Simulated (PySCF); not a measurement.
C6H11ClOSi

```yaml
atoms:
  - { symbol: Si, position_ang: [1.8916, -0.0359, -0.7232] }
  - { symbol: O, position_ang: [0.6443, -1.1280, -0.5359] }
  - { symbol: C, position_ang: [-0.5662, -0.8479, 0.1171] }
  - { symbol: C, position_ang: [-1.4625, -2.1086, 0.1701] }
  - { symbol: C, position_ang: [-2.6562, -1.5630, -0.6113] }
  - { symbol: Cl, position_ang: [-4.0096, -2.6770, -0.8357] }
  - { symbol: C, position_ang: [-1.9969, -0.8482, -1.8018] }
  - { symbol: C, position_ang: [-1.5001, 0.0836, -0.6747] }
  - { symbol: C, position_ang: [-2.8571, -0.1741, 0.0167] }
  - { symbol: H, position_ang: [2.1690, 0.6488, 0.5791] }
  - { symbol: H, position_ang: [3.0751, -0.8200, -1.1655] }
  - { symbol: H, position_ang: [1.5702, 1.0069, -1.7462] }
  - { symbol: H, position_ang: [-0.3656, -0.4402, 1.1260] }
  - { symbol: H, position_ang: [-0.9724, -2.9489, -0.3398] }
  - { symbol: H, position_ang: [-1.7401, -2.4161, 1.1881] }
  - { symbol: H, position_ang: [-1.2500, -1.4032, -2.3871] }
  - { symbol: H, position_ang: [-2.7368, -0.3658, -2.4547] }
  - { symbol: H, position_ang: [-1.1429, 1.1023, -0.8781] }
  - { symbol: H, position_ang: [-3.6815, 0.3814, -0.4506] }
  - { symbol: H, position_ang: [-2.9178, -0.1110, 1.1146] }
```

Geometry: PBE0-D3(BJ)/def2-SVP.

Computed with PBE0/pcSseg-1, SCF density, gas phase, non-relativistic in PySCF 2.14.0.

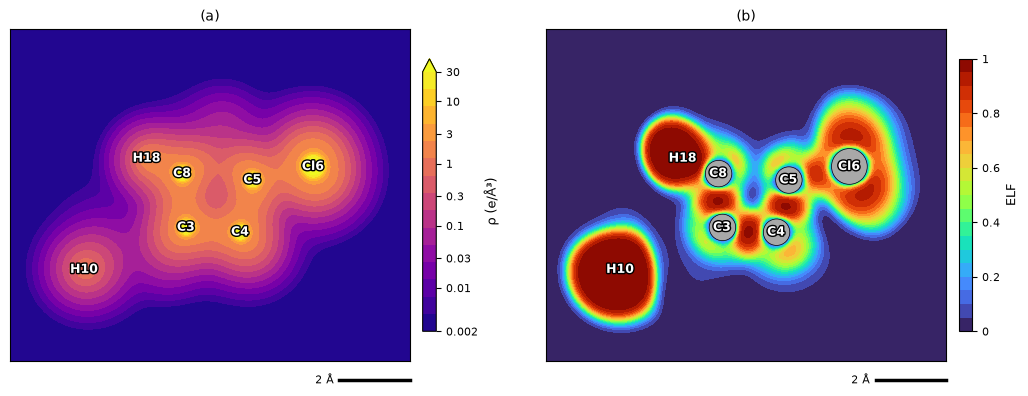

Figure 1. (a) electron density; (b) electron localisation function on the plane of atoms C4, C5 and Cl6. Grey discs cover the atomic cores in the ELF map.

Question: Describe what can be read from this map.

Answer: The plane passes through C, Cl and H nuclei.
C–C (1.53 Å): ρ is about 1.7 e/Å³ halfway; the ELF peaks at about 0.95 between the atoms (a shared electron pair).
C–Cl (1.77 Å): ρ at the midpoint is about 1.4 e/Å³; the ELF peaks at about 0.90 between the atoms, as expected for a shared electron pair.
C–H (1.10 Å): ρ is about 2 e/Å³ halfway; the ELF climbs to about 1 towards the hydrogen, as it does in any bond to H (a covalent bond by its length).
The ELF also peaks beside Cl6, away from the bonds: lone-pair regions.

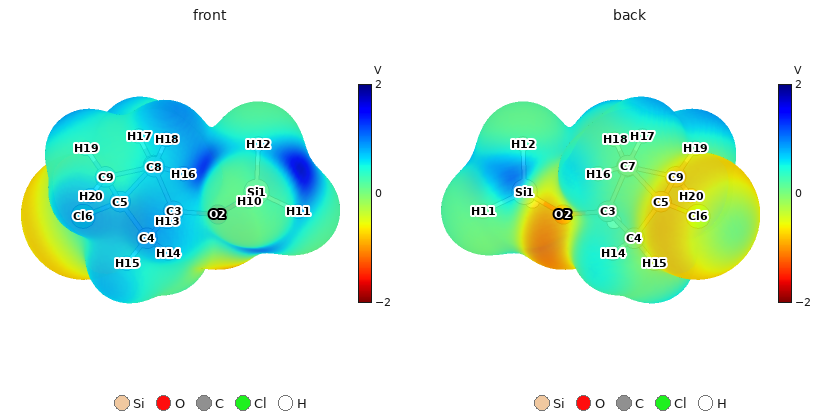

Figure 2. The molecular electrostatic potential painted on the density surface at 0.002 e/bohr³, seen from the front and from behind; the colour scale runs from red (negative) to blue (positive).

Question: Which sites attract a positive test charge, and which a negative one?

Answer: A positive charge is drawn to the negative regions and a negative charge to the positive ones. The most negative region (about −1.1 V) lies over O2, the most positive (about +1.5 V) over Si1. O2 is a likely acceptor of a hydrogen bond.

Cost: the PBE0/pcSseg-1 NMR shielding run behind this (20 atoms in its input) took 1.8 min on one thread of Arm Neoverse N1, with a peak memory of 1 GiB. The host was shared, so the time is rough.
